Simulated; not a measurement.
```
In O
1.0
     3.34921    0.00000    0.00000
    -1.67460    2.90050    0.00000
     0.00000    0.00000   20.29908
In O
7 1
Direct
  0.33333 0.66667 0.07573
  0.66667 0.33333 0.92427
  0.66667 0.33333 0.63715
  0.00000 0.00000 0.50000
  0.33333 0.66667 0.36285
  0.66667 0.33333 0.22104
  0.33333 0.66667 0.77896
  0.00000 0.00000 0.00000
```

Space group P-3m1; a generated structure, not necessarily the stable one; computed pressure about −2 GPa in this cell; computed without spin polarisation.

Computed with DFT r2SCAN, scalar-relativistic, plane waves, PAW.

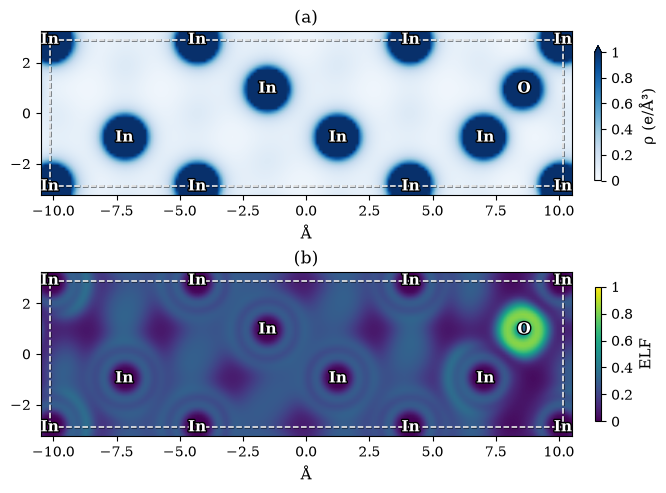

In7O. (a) valence charge density (pseudo); (b) electron localisation function on the (110) plane of the conventional cell.

In a PAW calculation such maps are meaningful between the atoms, not at the nuclei.

> What does the map show?

The plane passes through In and O nuclei.
In–O (2.47 Å): the density is about 0.27 e/Å³ at the midpoint; the ELF is about 0.10 at the midpoint: no localised pair shows between them.
Between the atoms the lowest density in this plane is 0.04 e/Å³.

Run time: the r2SCAN single point behind this (8 atoms in its input) took 5.9 min (wall time) on one thread of Intel Xeon at 2.5 GHz (Skylake/Cascade Lake), with a peak memory of 1.6 GiB. The host was shared with other jobs. The program was a development build.
